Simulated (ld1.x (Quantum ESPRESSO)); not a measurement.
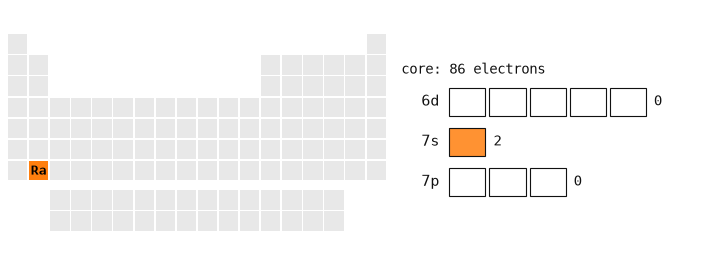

Left, the place of radium in the periodic table; right, the valence shells of the reference configuration: a box for each of the 2l + 1 orbitals, shaded by the share of the shell that is filled, with the electron count at the right.

## Run report: Ra, pseudopotential generation (part 1 of 2)

Radium (Ra, Z = 88), core [Rn], reference valence 6d0 7s2 7p0, valence charge 2. Computed at this level: TM potential, PBE, scalar-relativistic, made with ld1.x (Quantum ESPRESSO) 7.5.

**Input**
```
 &input
   title='Ra', zed=88., rel=1, dft='PBE', iswitch=3,
   config='[Rn] 6d0 7s2 7p0',
   nld=3, rlderiv=4.55, eminld=-2.0, emaxld=5.0, deld=0.02
 /
 &inputp
   pseudotype=2, tm=.true., lloc=2,
   nlcc=.true., new_core_ps=.true., rcore=3.25,
   file_pseudopw='Ra.UPF', file_wfcaegen='ae.wfc', file_wfcncgen='nc.wfc', file_beta='beta', file_chi='chi'
 /
3
7S  1  0   2.00   0.00  3.50  3.50  0.0
7P  2  1   0.00   0.00  3.80  3.80  0.0
6D  3  2   0.00   0.00  4.20  4.20  0.0
 &test
   configts(1)='6d0 7s2 7p0'
 /
```

**Input of the test run**
```
 &input
   title='Ra', zed=88., rel=1, dft='PBE', iswitch=2,
   config='[Rn] 6d0 7s2 7p0'
 /
 &test
   file_pseudo='Ra.UPF', nconf=8,
   configts(1)='6d0 7s2 7p0',
   configts(2)='6d0 7s1 7p0',
   configts(3)='6d0 7s1.5 7p0',
   configts(4)='6d0 7s1 7p1',
   configts(5)='6d0 7s0 7p2',
   configts(6)='6d0 7s0 7p1',
   configts(7)='6d1 7s1 7p0',
   configts(8)='6d1 7s0 7p0'
 /
```

Command:
```bash
ld1.x < Ra.in > Ra.out
```

**Output**
```
     Program LD1 v.7.5
     --------------------------- All-electron run ----------------------------

     Ra
     scalar relativistic calculation

     atomic number is 88.00
     dft =PBE   lsd =0 sic =0 latt =0  beta=0.20 tr2=1.0E-14
     Exchange-correlation= PBE
                           (   1   4   3   4   0   0   0)
     mesh =1287 r(mesh) =  99.25211 a.u. xmin = -7.00 dx = 0.01250
     1 Ry =  13.60569312 eV, c = 137.03599908

     n l     nl                  e(Ry)          e(Ha)          e(eV)
     1 0     1S 1( 2.00)     -7661.8001     -3830.9000   -104244.1007
     2 0     2S 1( 2.00)     -1408.0449      -704.0224    -19157.4268
     2 1     2P 1( 6.00)     -1185.7713      -592.8857    -16133.2409
     3 0     3S 1( 2.00)      -349.2708      -174.6354     -4752.0714
     3 1     3P 1( 6.00)      -286.8596      -143.4298     -3902.9231
     4 0     4S 1( 2.00)       -85.6922       -42.8461     -1165.9011
     4 1     4P 1( 6.00)       -65.2820       -32.6410      -888.2063
     3 2     3D 1(10.00)      -229.1484      -114.5742     -3117.7227
     5 0     5S 1( 2.00)       -17.8199        -8.9100      -242.4524
     5 1     5P 1( 6.00)       -11.7318        -5.8659      -159.6188
     4 2     4D 1(10.00)       -43.5338       -21.7669      -592.3069
     6 0     6S 1( 2.00)        -2.5699        -1.2850       -34.9655
     5 2     5D 1(10.00)        -5.0862        -2.5431       -69.2018
     4 3     4F 1(14.00)       -20.0286       -10.0143      -272.5029
     6 1     6P 1( 6.00)        -1.2185        -0.6093       -16.5790
     6 2     6D 1( 0.00)        -0.0964        -0.0482        -1.3116
     7 0     7S 1( 2.00)        -0.2412        -0.1206        -3.2814
     7 1     7P 1( 0.00)        -0.0741        -0.0371        -1.0087

     final scf error:  9.0E-16 reached in  35 iterations

     Etot =  -49948.629694 Ry,  -24974.314847 Ha, -679585.727526 eV

     Ekin =   57794.692121 Ry,   28897.346060 Ha,  786336.845134 eV
     Encl = -125675.026770 Ry,  -62837.513385 Ha,-1709895.847462 eV
     Eh   =   18804.243937 Ry,    9402.121968 Ha,  255844.772416 eV
     Exc  =    -872.538981 Ry,    -436.269491 Ha,  -11871.497613 eV

     normalization and overlap integrals

     s(1S/1S) =  1.000000  <r> =   0.0145  <r2> =    0.0003  r(max) =   0.0087
     s(2S/2S) =  1.000000  <r> =   0.0612  <r2> =    0.0044  r(max) =   0.0516
     s(2P/2P) =  1.000000  <r> =   0.0564  <r2> =    0.0039  r(max) =   0.0438
     s(3S/3S) =  1.000000  <r> =   0.1578  <r2> =    0.0285  r(max) =   0.1455
     s(3P/3P) =  1.000000  <r> =   0.1611  <r2> =    0.0301  r(max) =   0.1474
     s(4S/4S) =  1.000000  <r> =   0.3438  <r2> =    0.1333  r(max) =   0.3239
     s(4P/4P) =  1.000000  <r> =   0.3687  <r2> =    0.1543  r(max) =   0.3448
     s(3D/3D) =  1.000000  <r> =   0.1463  <r2> =    0.0250  r(max) =   0.1207
     s(5S/5S) =  1.000000  <r> =   0.7314  <r2> =    0.5980  r(max) =   0.6857
     s(5P/5P) =  1.000000  <r> =   0.8256  <r2> =    0.7653  r(max) =   0.7673
     s(4D/4D) =  1.000000  <r> =   0.3842  <r2> =    0.1700  r(max) =   0.3491
     s(6S/6S) =  1.000000  <r> =   1.6739  <r2> =    3.1346  r(max) =   1.5260
     s(5D/5D) =  1.000000  <r> =   0.9957  <r2> =    1.1296  r(max) =   0.8804
     s(4F/4F) =  1.000000  <r> =   0.3877  <r2> =    0.1772  r(max) =   0.3081
     s(6P/6P) =  1.000000  <r> =   2.0958  <r2> =    4.9617  r(max) =   1.8407
     s(6D/6D) =  1.000000  <r> =   4.3018  <r2> =   22.5470  r(max) =   3.0349
     s(7S/7S) =  1.000000  <r> =   4.7377  <r2> =   25.3693  r(max) =   4.0966
     s(7P/7P) =  1.000000  <r> =   6.9204  <r2> =   54.6808  r(max) =   5.7412

     ------------------------ End of All-electron run ------------------------

     --------------------- Generating NC pseudopotential ---------------------

      Generating local pot.: lloc=2, matching radius rcloc =   4.2000

      Computing core charge for nlcc:

       r > 3.27 : true rho core
      Core charge pseudized with two Bessel functions
      Integrated core pseudo-charge :   8.21

      Wfc   7S  rcut= 3.482  Using Troullier-Martins method

      Wfc   7P  rcut= 3.753  Using Troullier-Martins method

     ------------------- End of pseudopotential generation -------------------

     --------------------------- All-electron run ----------------------------

     Ra
     scalar relativistic calculation

     atomic number is 88.00
     dft =PBE   lsd =0 sic =0 latt =0  beta=0.20 tr2=1.0E-14
     Exchange-correlation= PBE
                           (   1   4   3   4   0   0   0)
     mesh =1287 r(mesh) =  99.25211 a.u. xmin = -7.00 dx = 0.01250
     1 Ry =  13.60569312 eV, c = 137.03599908

     n l     nl                  e(Ry)          e(Ha)          e(eV)
     1 0     1S 1( 2.00)     -7661.8001     -3830.9000   -104244.1007
     2 0     2S 1( 2.00)     -1408.0449      -704.0224    -19157.4268
     2 1     2P 1( 6.00)     -1185.7713      -592.8857    -16133.2409
     3 0     3S 1( 2.00)      -349.2708      -174.6354     -4752.0714
     3 1     3P 1( 6.00)      -286.8596      -143.4298     -3902.9231
     4 0     4S 1( 2.00)       -85.6922       -42.8461     -1165.9011
     4 1     4P 1( 6.00)       -65.2820       -32.6410      -888.2063
     3 2     3D 1(10.00)      -229.1484      -114.5742     -3117.7227
     5 0     5S 1( 2.00)       -17.8199        -8.9100      -242.4524
     5 1     5P 1( 6.00)       -11.7318        -5.8659      -159.6188
     4 2     4D 1(10.00)       -43.5338       -21.7669      -592.3069
     6 0     6S 1( 2.00)        -2.5699        -1.2850       -34.9655
     5 2     5D 1(10.00)        -5.0862        -2.5431       -69.2018
     4 3     4F 1(14.00)       -20.0286       -10.0143      -272.5029
     6 1     6P 1( 6.00)        -1.2185        -0.6093       -16.5790
     6 2     6D 1( 0.00)        -0.0964        -0.0482        -1.3116
     7 0     7S 1( 2.00)        -0.2412        -0.1206        -3.2814
     7 1     7P 1( 0.00)        -0.0741        -0.0371        -1.0087

     final scf error:  9.0E-16 reached in  35 iterations

     Etot =  -49948.629694 Ry,  -24974.314847 Ha, -679585.727526 eV

     Ekin =   57794.692121 Ry,   28897.346060 Ha,  786336.845134 eV
     Encl = -125675.026770 Ry,  -62837.513385 Ha,-1709895.847462 eV
     Eh   =   18804.243937 Ry,    9402.121968 Ha,  255844.772416 eV
     Exc  =    -872.538981 Ry,    -436.269491 Ha,  -11871.497613 eV

     normalization and overlap integrals

     s(1S/1S) =  1.000000  <r> =   0.0145  <r2> =    0.0003  r(max) =   0.0087
     s(2S/2S) =  1.000000  <r> =   0.0612  <r2> =    0.0044  r(max) =   0.0516
     s(2P/2P) =  1.000000  <r> =   0.0564  <r2> =    0.0039  r(max) =   0.0438
     s(3S/3S) =  1.000000  <r> =   0.1578  <r2> =    0.0285  r(max) =   0.1455
     s(3P/3P) =  1.000000  <r> =   0.1611  <r2> =    0.0301  r(max) =   0.1474
     s(4S/4S) =  1.000000  <r> =   0.3438  <r2> =    0.1333  r(max) =   0.3239
     s(4P/4P) =  1.000000  <r> =   0.3687  <r2> =    0.1543  r(max) =   0.3448
     s(3D/3D) =  1.000000  <r> =   0.1463  <r2> =    0.0250  r(max) =   0.1207
     s(5S/5S) =  1.000000  <r> =   0.7314  <r2> =    0.5980  r(max) =   0.6857
     s(5P/5P) =  1.000000  <r> =   0.8256  <r2> =    0.7653  r(max) =   0.7673
     s(4D/4D) =  1.000000  <r> =   0.3842  <r2> =    0.1700  r(max) =   0.3491
     s(6S/6S) =  1.000000  <r> =   1.6739  <r2> =    3.1346  r(max) =   1.5260
     s(5D/5D) =  1.000000  <r> =   0.9957  <r2> =    1.1296  r(max) =   0.8804
     s(4F/4F) =  1.000000  <r> =   0.3877  <r2> =    0.1772  r(max) =   0.3081
     s(6P/6P) =  1.000000  <r> =   2.0958  <r2> =    4.9617  r(max) =   1.8407
     s(6D/6D) =  1.000000  <r> =   4.3018  <r2> =   22.5470  r(max) =   3.0349
     s(7S/7S) =  1.000000  <r> =   4.7377  <r2> =   25.3693  r(max) =   4.0966
     s(7P/7P) =  1.000000  <r> =   6.9204  <r2> =   54.6808  r(max) =   5.7412

     ------------------------ End of All-electron run ------------------------

     Computing logarithmic derivative in   4.55594
     Computing logarithmic derivative in   4.55594
     Computing the partial wave expansion
     R is outside the sphere for l=    0 j= 0.00
     R is outside the sphere for l=    1 j= 0.00
       no projector for channel:   2

     ---------------------- Testing the pseudopotential ----------------------

     Ra
     scalar relativistic calculation

     atomic number is 88.00   valence charge is  2.00
     dft =PBE   lsd =0 sic =0 latt =0  beta=0.20 tr2=1.0E-14
     mesh =1287 r(mesh) =  99.25211 xmin = -7.00 dx = 0.01250

     n l     nl             e AE (Ry)        e PS (Ry)    De AE-PS (Ry)
     3 2     6D   1( 0.00)       -0.09640       -0.09640        0.00000
     1 0     7S   1( 2.00)       -0.24118       -0.24118        0.00000
     2 1     7P   1( 0.00)       -0.07414       -0.07414       -0.00000

     eps = 1.1E-17  iter =  4

     Etot =  -49948.629694 Ry,  -24974.314847 Ha, -679585.727526 eV
     Etotps =    -7.511367 Ry,      -3.755684 Ha,    -102.197360 eV

     Ekin =       0.251276 Ry,       0.125638 Ha,       3.418787 eV
     Encl =      -1.931462 Ry,      -0.965731 Ha,     -26.278883 eV
     Ehrt =       0.759498 Ry,       0.379749 Ha,      10.333491 eV
     Ecxc =      -6.976854 Ry,      -3.488427 Ha,     -94.924936 eV
     (Ecc =      -6.356716 Ry,      -3.178358 Ha,     -86.487524 eV)
     Epseu=       0.386175 Ry,       0.193088 Ha,       5.254182 eV

     ---------------------- End of pseudopotential test ----------------------
```

**Output of the test run (extracts)**
```
     ---------------------- Testing the pseudopotential ----------------------

     Ra
     scalar relativistic calculation

     atomic number is 88.00   valence charge is  2.00
     dft =PBE   lsd =0 sic =0 latt =0  beta=0.20 tr2=1.0E-14
     mesh =1287 r(mesh) =  99.25211 xmin = -7.00 dx = 0.01250

     n l     nl             e AE (Ry)        e PS (Ry)    De AE-PS (Ry)
     3 2     6D   1( 0.00)       -0.09640       -0.09640        0.00000
     1 0     7S   1( 2.00)       -0.24118       -0.24118       -0.00000
     2 1     7P   1( 0.00)       -0.07414       -0.07414       -0.00000

     eps = 1.2E-15  iter =  3

     Etot =  -49948.629694 Ry,  -24974.314847 Ha, -679585.727526 eV
     Etotps =    -7.511367 Ry,      -3.755684 Ha,    -102.197359 eV

     Ekin =       0.251276 Ry,       0.125638 Ha,       3.418788 eV
     Encl =      -1.931462 Ry,      -0.965731 Ha,     -26.278883 eV
     Ehrt =       0.759498 Ry,       0.379749 Ha,      10.333491 eV
     Ecxc =      -6.976854 Ry,      -3.488427 Ha,     -94.924936 eV
     (Ecc =      -6.356716 Ry,      -3.178358 Ha,     -86.487524 eV)
     Epseu=       0.386175 Ry,       0.193088 Ha,       5.254182 eV

     ---------------------- End of pseudopotential test ----------------------

     ---------------------- Testing the pseudopotential ----------------------

     Ra
     scalar relativistic calculation

     atomic number is 88.00   valence charge is  2.00
     dft =PBE   lsd =0 sic =0 latt =0  beta=0.20 tr2=1.0E-14
     mesh =1287 r(mesh) =  99.25211 xmin = -7.00 dx = 0.01250

     n l     nl             e AE (Ry)        e PS (Ry)    De AE-PS (Ry)
     3 2     6D   1( 0.00)       -0.44988       -0.45818        0.00830  !
     1 0     7S   1( 1.00)       -0.56642       -0.60110        0.03468  !
     2 1     7P   1( 0.00)       -0.34223       -0.39246        0.05024  !

     eps = 6.2E-15  iter =  7

     Etot =  -49948.229465 Ry,  -24974.114732 Ha, -679580.282135 eV
     Etotps =    -7.138835 Ry,      -3.569417 Ha,     -97.128796 eV
     dEtot_ae =       0.400229 Ry
     dEtot_ps =       0.372533 Ry,   Delta E=       0.027696 Ry

     Ekin =       0.360345 Ry,       0.180173 Ha,       4.902748 eV
     Encl =      -1.033074 Ry,      -0.516537 Ha,     -14.055690 eV
     Ehrt =       0.208392 Ry,       0.104196 Ha,       2.835323 eV
     Ecxc =      -6.674498 Ry,      -3.337249 Ha,     -90.811176 eV
     (Ecc =      -6.356716 Ry,      -3.178358 Ha,     -86.487524 eV)

     ---------------------- End of pseudopotential test ----------------------

     ---------------------- Testing the pseudopotential ----------------------

     Ra
     scalar relativistic calculation

     atomic number is 88.00   valence charge is  2.00
     dft =PBE   lsd =0 sic =0 latt =0  beta=0.20 tr2=1.0E-14
     mesh =1287 r(mesh) =  99.25211 xmin = -7.00 dx = 0.01250

     n l     nl             e AE (Ry)        e PS (Ry)    De AE-PS (Ry)
     3 2     6D   1( 0.00)       -0.26505       -0.26896        0.00391
     1 0     7S   1( 1.50)       -0.39858       -0.40078        0.00220
     2 1     7P   1( 0.00)       -0.20243       -0.20766        0.00523  !

     eps = 2.6E-15  iter =  7

     Etot =  -49948.470269 Ry,  -24974.235134 Ha, -679583.558436 eV
     Etotps =    -7.351347 Ry,      -3.675673 Ha,    -100.020170 eV
     dEtot_ae =       0.159425 Ry
     dEtot_ps =       0.160020 Ry,   Delta E=      -0.000595 Ry

     Ekin =       0.230146 Ry,       0.115073 Ha,       3.131302 eV
     Encl =      -1.500047 Ry,      -0.750023 Ha,     -20.409174 eV
     Ehrt =       0.448471 Ry,       0.224236 Ha,       6.101764 eV
     Ecxc =      -6.828359 Ry,      -3.414179 Ha,     -92.904555 eV
     (Ecc =      -6.356716 Ry,      -3.178358 Ha,     -86.487524 eV)
     Epseu=       0.298441 Ry,       0.149220 Ha,       4.060493 eV

     ---------------------- End of pseudopotential test ----------------------

     ---------------------- Testing the pseudopotential ----------------------

     Ra
     scalar relativistic calculation

     atomic number is 88.00   valence charge is  2.00
     dft =PBE   lsd =0 sic =0 latt =0  beta=0.20 tr2=1.0E-14
     mesh =1287 r(mesh) =  99.25211 xmin = -7.00 dx = 0.01250

     n l     nl             e AE (Ry)        e PS (Ry)    De AE-PS (Ry)
     3 2     6D   1( 0.00)       -0.16180       -0.15748       -0.00432
     1 0     7S   1( 1.00)       -0.29543       -0.29224       -0.00318
     2 1     7P   1( 1.00)       -0.11853       -0.11653       -0.00200

     eps = 3.7E-15  iter = 13

     Etot =  -49948.457627 Ry,  -24974.228813 Ha, -679583.386435 eV
     Etotps =    -7.339336 Ry,      -3.669668 Ha,     -99.856753 eV
     dEtot_ae =       0.172067 Ry
     dEtot_ps =       0.172031 Ry,   Delta E=       0.000036 Ry

     Ekin =       0.394704 Ry,       0.197352 Ha,       5.370215 eV
     Encl =      -1.746122 Ry,      -0.873061 Ha,     -23.757204 eV
     Ehrt =       0.650939 Ry,       0.325469 Ha,       8.856476 eV
     Ecxc =      -6.900157 Ry,      -3.450079 Ha,     -93.881425 eV
     (Ecc =      -6.356716 Ry,      -3.178358 Ha,     -86.487524 eV)
     Epseu=       0.261301 Ry,       0.130651 Ha,       3.555185 eV
```

(Continued in part 2.) Outcome of the run: generated, with a ghost state.

The run behind this needed 1.6 s on one thread (processor not recorded).
